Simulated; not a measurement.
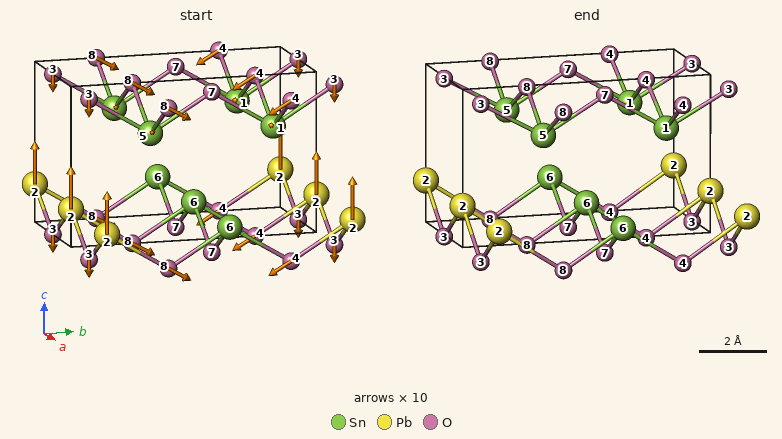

The structure of crystalline Sn3PbO4 (built on the litharge host type) before (left) and after (right) a relaxation, at one scale. The orange arrows give the displacements (the part carried along by the change of the cell is left out), magnified 10 times.

Style: ball-and-stick. Shown: the cell of the calculation, repeated 2 × 1 × 1 with one cell outlined, slightly off an axis.

These are results of DFT, PBE-D3(BJ), plane waves, PAW, not measurements. Set-up: plane-wave cutoff 420 eV; k-point mesh 6 × 4 × 6; occupations fermi dirac; smearing width 0.02 eV; no spin polarisation; cell and atoms relaxed; force threshold 0.005 eV/Å.

### What changed between the two?

Over 7 accepted moves (10 points after the start) the energy falls by 0.275 eV per cell of the calculation. Largest force component: 2.3 eV/Å at the start, 0.00099 eV/Å at the end. The pressure goes from 3.59 to 0.00 GPa. The line search rejected the trial step at point 2 of the run, counted from 0. The SCF was repeated twice at an unchanged geometry on a basis and grid sized afresh for the cell, which shifted the energy by 5.0 meV per cell of the calculation at most. The atom that moves furthest relative to the cell is Pb2 (0.13 Å along +c). Largest moves by element: Pb 0.13 Å, O 0.08 Å, Sn 0.02 Å. The volume changes by +0.9 %, with a 3.832 → 3.888 Å (+1.5 %), b 7.664 → 7.742 Å (+1.0 %), c 4.910 → 4.835 Å (−1.5 %). Among the contacts that change: Pb2–O4 2.238 → 2.398 Å, Pb2–O3 2.238 → 2.355 Å, O4–Sn6 2.238 → 2.205 Å, Sn6–O7 2.238 → 2.255 Å. Bond angles that change, for instance: O3–Pb2–O3 117.8° → 111.3°, Pb2–O3–Pb2 117.8° → 111.3°, Sn1–O3–Sn5 117.8° → 122.3°. The space group stays Pmm2 (No. 25).

Time and hardware: the PBE-D3(BJ) relaxation behind this (8 atoms in its input) took 92 s of wall time on 4 threads of Arm Neoverse V1, with a peak memory of 0.61 GiB. The command was `dft run input.yaml --threads 4 --pin off --max-ram 6451MiB --backend cpu --events-out ev --progress --plain --runs-dir out`. The machine was shared with other jobs. The program was a development build.
